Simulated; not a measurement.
```sh
dft run in.yaml --threads 2 --pin off --events-out ev --progress --plain --max-ram 4352MiB
```

```yaml
crystal:
  periodic: [false, false, false]
  atoms:
    - {symbol: C, position_ang: [0.266298, -0.912281, -0.375393]}
    - {symbol: B, position_ang: [-0.082436, -1.264461, 0.878319]}
    - {symbol: F, position_ang: [-0.410973, -1.600576, 2.077884]}
    - {symbol: H, position_ang: [0.534413, -0.634831, -1.370282]}
basis:
  gaussian: {orbitals: def2-TZVPP}
magnetization: {spin_polarized: true, initial_magnetization: 1}
hamiltonian: {xc: pbe0, dispersion: d4}
output: {orbitals: {seedname: orbitals}}
```

What structure does this define?

Formula CHBF. This geometry has C∞v symmetry. It is an open-shell species. All atoms lie on one line. Coordination: 1 C linear; 1 B linear.

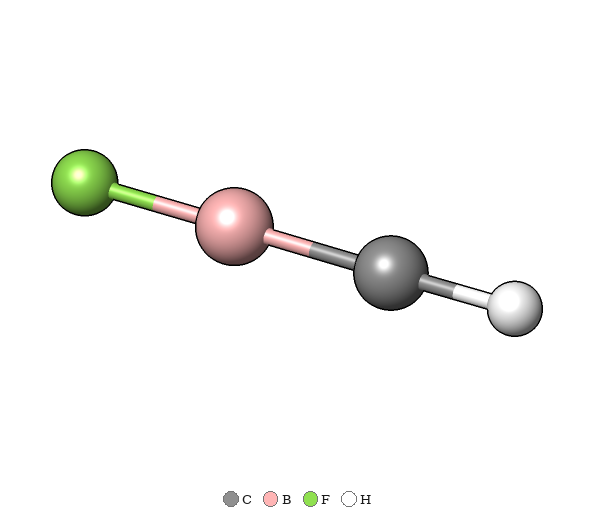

Timing: the PBE0-D4/def2-TZVPP run behind this (4 atoms in its input) took 19 s of wall time on 2 threads of Intel Xeon Platinum 8488C. The host was shared, so the time is rough. The program was a development build.
